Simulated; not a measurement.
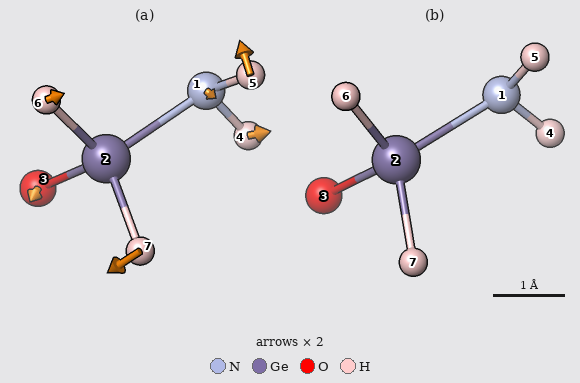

The structure of GeNH4O (multiplicity 2) (coarse preliminary run) before (left) and after (right) a relaxation, at one scale. The orange arrows give the displacements, 2 times their true length.

A ball-and-stick model, seen from a free direction.

The start comes from a force field.

Method: UKS PBE-D4/def2-SVP. Settings: force threshold 0.03 eV/Å; at most 200 steps.

Q: Summarise the run.

A: The energy falls by 4.86 kcal/mol in 6 accepted moves (8 points after the start). Largest force component: 2.3 eV/Å at the start, 0.03 eV/Å at the end. The line search rejected the trial steps at points 4, 7 of the run, counted from 0. The atom that moves furthest after the best rigid fit is H7 (0.33 Å). By element the largest moves are H 0.33 Å, O 0.14 Å, N 0.10 Å, Ge 0.02 Å. Near-neighbour distances that change, for instance: N1–H5 1.092 → 1.025 Å, N1–Ge2 1.807 → 1.839 Å, N1–H4 1.036 → 1.025 Å, Ge2–H6 1.559 → 1.553 Å. Among the angles between lasting bonds that change: O3–Ge2–H7 109.7° → 95.3°, Ge2–N1–H4 107.2° → 115.7°, Ge2–N1–H5 108.1° → 114.9°. The run took 16 s on 4 threads of Arm Neoverse V1, on a shared host.
